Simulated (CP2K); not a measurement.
# C3H3NS (SMILES c1cscn1): PBE/TZV2P-MOLOPT-PBE-GTH (core potential)

What is the energy change on altering one bond length of C3H3NS at PBE/TZV2P-MOLOPT-PBE-GTH (core potential)? 

Program for the calculation: CP2K 2026.2.

## Step 1: Starting point

C3H3NS has 8 atoms, charge 0, and is taken as a singlet. SMILES: `c1cscn1`. Geometry: relaxed at PBE0-D4/def2-TZVP.

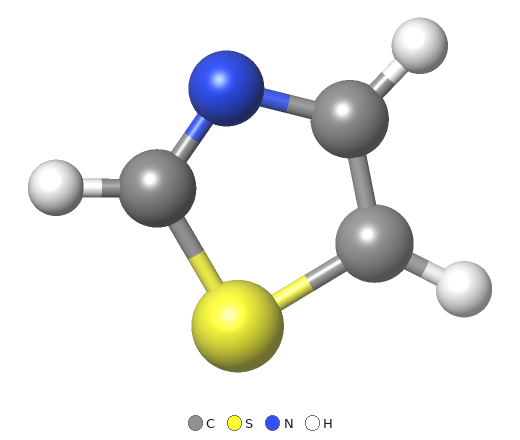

The structure, seen from a chosen angle (carbon grey, sulfur yellow, nitrogen blue, hydrogen white).

## Step 2: The energy at PBE/TZV2P-MOLOPT-PBE-GTH (core potential)

The input, molecule.inp:

```
&FORCE_EVAL
  METHOD QUICKSTEP
  &DFT
    BASIS_SET_FILE_NAME BASIS_MOLOPT_UZH
    POTENTIAL_FILE_NAME POTENTIAL_UZH
    CHARGE 0
    MULTIPLICITY 1
    &QS
      METHOD GPW
      EPS_DEFAULT 1.0E-10
    &END QS
    &MGRID
      CUTOFF 400
      REL_CUTOFF 50
      NGRIDS 4
    &END MGRID
    &POISSON
      PERIODIC NONE
      POISSON_SOLVER MULTIPOLE
    &END POISSON
    &SCF
      SCF_GUESS ATOMIC
      EPS_SCF 1.0E-06
      MAX_SCF 100
      ADDED_MOS 3
      &DIAGONALIZATION
        ALGORITHM STANDARD
      &END DIAGONALIZATION
      &MIXING
        METHOD DIRECT_P_MIXING
        ALPHA 0.4
      &END MIXING
    &END SCF
    &XC
      &XC_FUNCTIONAL PBE
      &END XC_FUNCTIONAL
    &END XC
    &PRINT
      &MOMENTS
        PERIODIC F
        REFERENCE COM
        MAX_MOMENT 1
      &END MOMENTS
      &MO ON
        ENERGIES T
        OCCUPATION_NUMBERS T
        NDIGITS 6
        &EACH
          QS_SCF 0
        &END EACH
        ADD_LAST NUMERIC
      &END MO
      &HIRSHFELD OFF
      &END HIRSHFELD
    &END PRINT
  &END DFT
  &SUBSYS
    &CELL
      ABC [angstrom] 10.1 10.6 9.1
      PERIODIC NONE
    &END CELL
    &COORD
      C     -0.315900     0.794600     0.466600
      C      0.996500     0.480400     0.288700
      S      1.117900    -0.982000    -0.578300
      C     -0.594400    -1.067400    -0.640100
      N     -1.212700    -0.085900    -0.061700
      H     -0.675700     1.673200     0.985500
      H      1.870300     1.021500     0.615600
      H     -1.093800    -1.891400    -1.132100
    &END COORD
    &TOPOLOGY
      &CENTER_COORDINATES
      &END CENTER_COORDINATES
    &END TOPOLOGY
    &KIND C
      BASIS_SET TZV2P-MOLOPT-PBE-GTH-q4
      POTENTIAL GTH-PBE-q4
    &END KIND
    &KIND S
      BASIS_SET TZV2P-MOLOPT-PBE-GTH-q6
      POTENTIAL GTH-PBE-q6
    &END KIND
    &KIND N
      BASIS_SET TZV2P-MOLOPT-PBE-GTH-q5
      POTENTIAL GTH-PBE-q5
    &END KIND
    &KIND H
      BASIS_SET TZV2P-MOLOPT-PBE-GTH-q1
      POTENTIAL GTH-PBE-q1
    &END KIND
  &END SUBSYS
&END FORCE_EVAL

&GLOBAL
  PROJECT molecule
  RUN_TYPE ENERGY
  PRINT_LEVEL MEDIUM
&END GLOBAL
```

Launch:

```
OMP_NUM_THREADS=1 cp2k.psmp -i molecule.inp > molecule.out 2>&1
```

Log (excerpt; [...] marks lines left out):

```text
CP2K| version string:                                       CP2K version 2026.2
[...]
 GLOBAL| Method name                                                        CP2K
[...]
 GLOBAL| Run type                                                         ENERGY
[...]
 DFT| Spin restricted Kohn-Sham (RKS) calculation                            RKS
 DFT| Multiplicity                                                             1
[...]
 DFT| Charge                                                                   0
[...]
 FUNCTIONAL| PBE:
 QS| Method:                                                                 GPW
[...]
 QS| Density cutoff [a.u.]:                                                200.0
[...]
 QS| Relative density cutoff [a.u.]:                                        25.0
[...]
                             - Atoms:                                          8
[...]
                             - Spherical basis functions:                    187
[...]
 Number of electrons:                                                         26
[...]
     1 P_Mix/Diag. 0.40E+00    1.5     0.64445100       -38.8306119768 -3.88E+01
[...]
    16 DIIS/Diag.  0.63E-06    1.3     0.00000060       -38.9782598801 -1.38E-11
  *** SCF run converged in    16 steps ***
[...]
  Overlap energy of the core charge distribution:               0.00000203470155
  Self energy of the core charge distribution:                -93.23450622410205
  Core Hamiltonian energy:                                     26.71664457498963
  Hartree energy:                                              38.59894795665623
  Exchange-correlation energy:                                -11.05934822238070
  Total energy:                                               -38.97825988013534
[...]
                     Mulliken Population Analysis
 #  Atom  Element  Kind  Atomic population                           Net charge
       1     C        1          3.719208                              0.280792
       2     C        1          3.875377                              0.124623
       3     S        2          6.229336                             -0.229336
       4     C        1          3.637861                              0.362139
       5     N        3          5.553009                             -0.553009
       6     H        4          1.019216                             -0.019216
       7     H        4          0.995150                              0.004850
       8     H        4          0.970844                              0.029156
 # Total charge                             26.000000                  0.000000
[...]
  Dipole moment [Debye]
    X=  0.1593077E+01 Y= -0.6323640E-02 Z=  0.5137979E-02  Total=      1.5930975
 ENERGY| Total FORCE_EVAL ( QS ) energy [hartree]            -38.978259880135340
[...]
```

It took 25 s on 1 thread of AMD EPYC 7R43 (Zen 3), shared host; peak memory 0.84 GiB.

## Step 3: The distorted shape at the same level

Edit molecule.inp of step 2 so:

```diff
@@ -1,3 +1,9 @@
+&GLOBAL
+  PROJECT_NAME molecule
+  RUN_TYPE ENERGY
+  PRINT_LEVEL MEDIUM
+&END GLOBAL
+
 &FORCE_EVAL
-  METHOD QUICKSTEP
+  METHOD Quickstep
   &DFT
@@ -5,4 +11,2 @@
     POTENTIAL_FILE_NAME POTENTIAL_UZH
-    CHARGE 0
-    MULTIPLICITY 1
     &QS
@@ -23,4 +27,4 @@
       EPS_SCF 1.0E-06
-      MAX_SCF 100
-      ADDED_MOS 3
+      MAX_SCF 150
+      ADDED_MOS 5
       &DIAGONALIZATION
@@ -29,4 +33,5 @@
       &MIXING
-        METHOD DIRECT_P_MIXING
-        ALPHA 0.4
+        METHOD PULAY_MIXING
+        ALPHA 0.3
+        NBUFFER 4
       &END MIXING
@@ -58,3 +63,3 @@
     &CELL
-      ABC [angstrom] 10.1 10.6 9.1
+      ABC 10.1 11 9.4
       PERIODIC NONE
@@ -62,10 +67,10 @@
     &COORD
-      C     -0.315900     0.794600     0.466600
-      C      0.996500     0.480400     0.288700
-      S      1.117900    -0.982000    -0.578300
-      C     -0.594400    -1.067400    -0.640100
-      N     -1.212700    -0.085900    -0.061700
+      C     -0.136016     0.355340     0.207174
+      C      1.176384     0.041140     0.029274
+      S      1.297784    -1.421260    -0.837726
+      C     -0.414516    -1.506660    -0.899526
+      N     -1.032816    -0.525160    -0.321126
       H     -0.675700     1.673200     0.985500
-      H      1.870300     1.021500     0.615600
-      H     -1.093800    -1.891400    -1.132100
+      H      2.050184     0.582240     0.356174
+      H     -0.913916    -2.330660    -1.391526
     &END COORD
@@ -93,7 +98 @@
 &END FORCE_EVAL
-
-&GLOBAL
-  PROJECT molecule
-  RUN_TYPE ENERGY
-  PRINT_LEVEL MEDIUM
-&END GLOBAL
```

Launch:

```
OMP_NUM_THREADS=1 cp2k.psmp molecule.inp > molecule.out
```

Log (excerpt; [...] marks lines left out):

```text
CP2K| version string:                                       CP2K version 2026.2
[...]
 GLOBAL| Method name                                                        CP2K
[...]
 GLOBAL| Run type                                                         ENERGY
[...]
 DFT| Spin restricted Kohn-Sham (RKS) calculation                            RKS
 DFT| Multiplicity                                                             1
[...]
 DFT| Charge                                                                   0
[...]
 FUNCTIONAL| PBE:
 QS| Method:                                                                 GPW
[...]
 QS| Density cutoff [a.u.]:                                                200.0
[...]
 QS| Relative density cutoff [a.u.]:                                        25.0
[...]
                             - Atoms:                                          8
[...]
                             - Spherical basis functions:                    187
[...]
 Number of electrons:                                                         26
[...]
     1 NoMix/Diag. 0.30E+00    1.5     0.62577690       -38.7606916664 -3.88E+01
[...]
    31 Pulay/Diag. 0.30E+00    1.6     0.00000082       -38.9040363990 -1.35E-07
  *** SCF run converged in    31 steps ***
[...]
  Overlap energy of the core charge distribution:               0.00000163578303
  Self energy of the core charge distribution:                -93.23450622410205
  Core Hamiltonian energy:                                     26.38986687050233
  Hartree energy:                                              38.86746423192255
  Exchange-correlation energy:                                -10.92686291306452
  Total energy:                                               -38.90403639895865
[...]
  Dipole moment [Debye]
    X=  0.1659571E+01 Y= -0.3510928E+00 Z= -0.2012240E+00  Total=      1.7081957
 ENERGY| Total FORCE_EVAL ( QS ) energy [hartree]            -38.904036398958652
[...]
```

It took 52 s on 1 thread of AMD EPYC 7R43 (Zen 3), shared host; peak memory 1.2 GiB.

## Step 4: What came out

At PBE/TZV2P-MOLOPT-PBE-GTH (core potential):

```
                                                         quantity         value
                                        first shape: total energy  -38.97826 Eh
                                       first shape: dipole moment        1.59 D
                                         first shape: HOMO energy      -6.29 eV
                                         first shape: LUMO energy      -1.68 eV
                                       first shape: HOMO–LUMO gap       4.61 eV
                                    distorted shape: total energy  -38.90404 Eh
                                   distorted shape: dipole moment        1.71 D
                                     distorted shape: HOMO energy      -6.38 eV
                                     distorted shape: LUMO energy      -1.78 eV
                                   distorted shape: HOMO–LUMO gap       4.60 eV
energy change with the C1–H6 bond stretched from 1.082 to 1.623 Å      2.020 eV
```

With the C1–H6 bond stretched from 1.082 to 1.623 Å the energy rises by 2.02 eV (195 kJ/mol). The first shape isn't relaxed at this level, so the change isn't measured from a minimum.
